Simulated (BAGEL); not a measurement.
**AlNH3OF (SMILES [NH2][Al]([OH])[F]): HF/6-31G(d) (density fitting with qzvpp-jkfit, spherical functions)**

Aim: the energy change on altering one bond length of AlNH3OF at HF/6-31G* (density fitting with qzvpp-jkfit, spherical functions), from 2 runs. 

The calculation is run with BAGEL 1.2.2.

**1. Starting point**

The species is AlNH3OF (7 atoms), meant as a singlet with charge 0. SMILES: `[NH2][Al]([OH])[F]`. Geometry: relaxed at PBE0-D4/def2-TZVP. This is one conformer, not always the lowest.

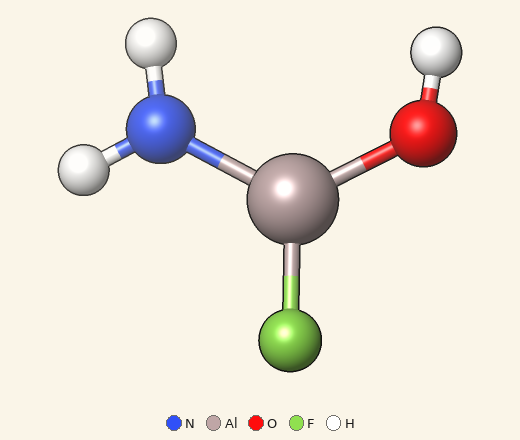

Viewed from a chosen angle; nitrogen blue, aluminium light grey, oxygen red, fluorine green, hydrogen white.

**2. A single-point energy at HF/6-31G(d) (density fitting with qzvpp-jkfit, spherical functions)**

File hf.json:

```json
{ "bagel" : [

{
  "title" : "molecule",
  "basis" : "6-31gs.json",
  "df_basis" : "qzvpp-jkfit",
  "angstrom" : true,
  "geometry" : [
    { "atom" : "N", "xyz" : [      -0.569800,       0.926800,      -0.530800 ] },
    { "atom" : "Al", "xyz" : [      -0.133300,      -0.630000,       0.151800 ] },
    { "atom" : "O", "xyz" : [       1.368400,      -1.004200,       0.819000 ] },
    { "atom" : "F", "xyz" : [      -1.265600,      -1.822100,       0.146500 ] },
    { "atom" : "H", "xyz" : [      -1.473200,       1.130200,      -0.925100 ] },
    { "atom" : "H", "xyz" : [       0.029600,       1.732300,      -0.586700 ] },
    { "atom" : "H", "xyz" : [       2.105200,      -0.401000,       0.879500 ] }
  ]
},

{
  "title" : "hf"
},

{
  "title" : "print",
  "file" : "orbitals.molden",
  "orbitals" : true
}

]}
```

The basis set 6-31G* is read from a file made from the Basis Set Exchange's data (not shown).

Started as:

```bash
$ BAGEL_NUM_THREADS=1 BAGEL hf.json > hf.out
```

Standard output:

```text
* using 1 threads per process

  ===============================================================
  ===============================================================

  *** Geometry ***

  { "atom" : "N", "xyz" : [     -1.076766,      1.751398,     -1.003067 ] },
  { "atom" : "Al", "xyz" : [     -0.251900,     -1.190527,      0.286860 ] },
  { "atom" : "O", "xyz" : [      2.585901,     -1.897663,      1.547686 ] },
  { "atom" : "F", "xyz" : [     -2.391637,     -3.443270,      0.276845 ] },
  { "atom" : "H", "xyz" : [     -2.783945,      2.135768,     -1.748186 ] },
  { "atom" : "H", "xyz" : [      0.055936,      3.273573,     -1.108702 ] },
  { "atom" : "H", "xyz" : [      3.978251,     -0.757780,      1.662014 ] },

  Number of auxiliary basis functions:      413

  Since a DF basis is specified, we compute 2- and 3-index integrals:
    o Being stored without compression. Storage requirement is 0.014 GB

  Number of basis functions:       66
  Number of electrons      :       40

    * METHOD: MOLECULE                             0.13

  *** RHF ***

  === Nuclear Repulsion ===
   160.6811355215

      * DIIS with orbital gradients will be used.

  === RHF iteration (6-31gs.json) ===
      0       -472.18498293          0.03399922           0.03
      1       -472.42795252          0.02078469           0.03
      2       -472.55950334          0.00144685           0.03
      3       -472.56032544          0.00054224           0.03
      4       -472.56043255          0.00013381           0.03
      5       -472.56044138          0.00003022           0.03
      6       -472.56044222          0.00001022           0.03
      7       -472.56044231          0.00000337           0.03
      8       -472.56044232          0.00000095           0.03
      9       -472.56044232          0.00000027           0.03
     10       -472.56044232          0.00000014           0.03
     11       -472.56044232          0.00000003           0.03
     12       -472.56044232          0.00000001           0.03
    * SCF iteration converged.

    * Permanent dipole moment:
           (   -0.467757,    -1.355189,     0.290183) a.u.

    * METHOD: HF                                   0.51

    * METHOD: PRINT                                0.01

  ===============================================================
```

Wall time 0.83 s (1 thread of Arm Neoverse V2, shared host).

**3. The distorted shape, same level**

File calc.json:

```json
{ "bagel": [

{
  "title": "molecule",
  "basis": "6-31gs.json",
  "df_basis": "qzvpp-jkfit",
  "angstrom": true,
  "geometry": [
    { "atom": "N", "xyz": [   -0.230108,    1.284432,   -0.529210 ] },
    { "atom": "Al", "xyz": [    0.206392,   -0.272368,    0.153390 ] },
    { "atom": "O", "xyz": [    1.708092,   -0.646568,    0.820590 ] },
    { "atom": "F", "xyz": [   -1.265600,   -1.822100,    0.146500 ] },
    { "atom": "H", "xyz": [   -1.133508,    1.487832,   -0.923510 ] },
    { "atom": "H", "xyz": [    0.369292,    2.089932,   -0.585110 ] },
    { "atom": "H", "xyz": [    2.444892,   -0.043368,    0.881090 ] }
  ]
},
{
  "title": "hf"
},
{
  "title": "print",
  "file": "orbitals.molden",
  "orbitals": true
}

]}
```

The basis set 6-31G* is read from a file made from the Basis Set Exchange's data (not shown).

Started as:

```bash
$ BAGEL_NUM_THREADS=1 BAGEL calc.json > calc.out
```

Standard output:

```text
* using 1 threads per process

  ===============================================================
  ===============================================================

  *** Geometry ***

  { "atom" : "N", "xyz" : [     -0.434841,      2.427225,     -1.000062 ] },
  { "atom" : "Al", "xyz" : [      0.390024,     -0.514701,      0.289865 ] },
  { "atom" : "O", "xyz" : [      3.227826,     -1.221836,      1.550690 ] },
  { "atom" : "F", "xyz" : [     -2.391637,     -3.443270,      0.276845 ] },
  { "atom" : "H", "xyz" : [     -2.142020,      2.811595,     -1.745181 ] },
  { "atom" : "H", "xyz" : [      0.697861,      3.949399,     -1.105698 ] },
  { "atom" : "H", "xyz" : [      4.620176,     -0.081954,      1.665019 ] },

  Number of auxiliary basis functions:      413

  Since a DF basis is specified, we compute 2- and 3-index integrals:
    o Being stored without compression. Storage requirement is 0.014 GB

  Number of basis functions:       66
  Number of electrons      :       40

    * METHOD: MOLECULE                             0.13

  *** RHF ***

  === Nuclear Repulsion ===
   148.3534621669

      * DIIS with orbital gradients will be used.

  === RHF iteration (6-31gs.json) ===
      0       -472.07862226          0.03441235           0.03
      1       -472.32125507          0.02255781           0.03
      2       -472.48417650          0.00186360           0.03
      3       -472.48556638          0.00084791           0.03
      4       -472.48588198          0.00019874           0.03
      5       -472.48591196          0.00006224           0.03
      6       -472.48591612          0.00002518           0.03
      7       -472.48591663          0.00000794           0.03
      8       -472.48591666          0.00000185           0.03
      9       -472.48591667          0.00000068           0.03
     10       -472.48591667          0.00000039           0.03
     11       -472.48591667          0.00000009           0.03
     12       -472.48591667          0.00000003           0.03
     13       -472.48591667          0.00000002           0.03
     14       -472.48591667          0.00000000           0.03
    * SCF iteration converged.

    * Permanent dipole moment:
           (   -1.040492,    -2.009601,     0.304858) a.u.

    * METHOD: HF                                   0.62

    * METHOD: PRINT                                0.01

  ===============================================================
```

Wall time 0.93 s (1 thread of Arm Neoverse V2, shared host).

**4. Summary of results**

Level: HF/6-31G* (density fitting with qzvpp-jkfit, spherical functions).

| quantity | value |
| --- | --- |
| first shape: total energy | -472.56044 Eh |
| first shape: dipole moment | 3.72 D |
| first shape: HOMO energy | -11.10 eV |
| first shape: LUMO energy | 2.78 eV |
| first shape: HOMO–LUMO gap | 13.88 eV |
| distorted shape: total energy | -472.48592 Eh |
| distorted shape: dipole moment | 5.80 D |
| distorted shape: HOMO energy | -11.66 eV |
| distorted shape: LUMO energy | 2.02 eV |
| distorted shape: HOMO–LUMO gap | 13.68 eV |
| energy change with the Al2–F4 bond stretched from 1.644 to 2.137 Å | 2.028 eV |

**Reading.** With the Al2–F4 bond stretched from 1.644 to 2.137 Å the energy rises by 2.03 eV (196 kJ/mol). The first shape isn't relaxed at this level, so the change isn't measured from a minimum.
